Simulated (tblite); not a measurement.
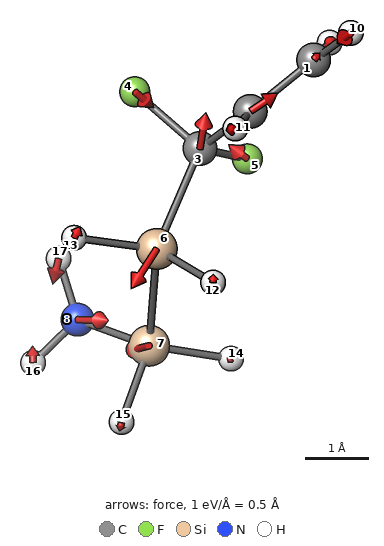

Starting geometry of C3H9F2NSi2 with the computed forces as red arrows. The picture is a ball-and-stick view, seen from a free direction.

The calculation used GFN2-xTB geometry optimisation, gas phase (tblite). 

> Is this structure relaxed? If not, where do the atoms go?

It isn't relaxed: the largest force vector, on a Si atom, is 2.11 eV/Å. The final displacements have little in common with the starting forces (cosine between the two patterns 0.14). The largest move after the best rigid fit is that of an H atom, 1.56 Å. By element the largest moves are H 1.56 Å, F 0.74 Å, N 0.55 Å, C 0.54 Å, Si 0.46 Å. Some distances before and after: C–Si 1.866 → 1.958 Å, Si–Si 2.236 → 2.313 Å, N–Si 1.787 → 1.718 Å, C–H 1.104 → 1.076 Å. Bond angles that change, for instance: Si–Si–H 109.6° → 120.2°, Si–Si–H 106.4° → 116.9°, C–Si–H 111.9° → 102.4°. Among other motions, groups turn about C–C by about 55°, C–Si by about 35°. After 169 geometry steps the energy has fallen by 66.8 kJ/mol.

Time and hardware: the GFN2-xTB geometry optimisation behind this (17 atoms in its input) took 2.3 s (wall time) on one thread of Arm Neoverse N1, with a peak memory of 0.18 GiB. The host was shared with other jobs, which can slow a run.
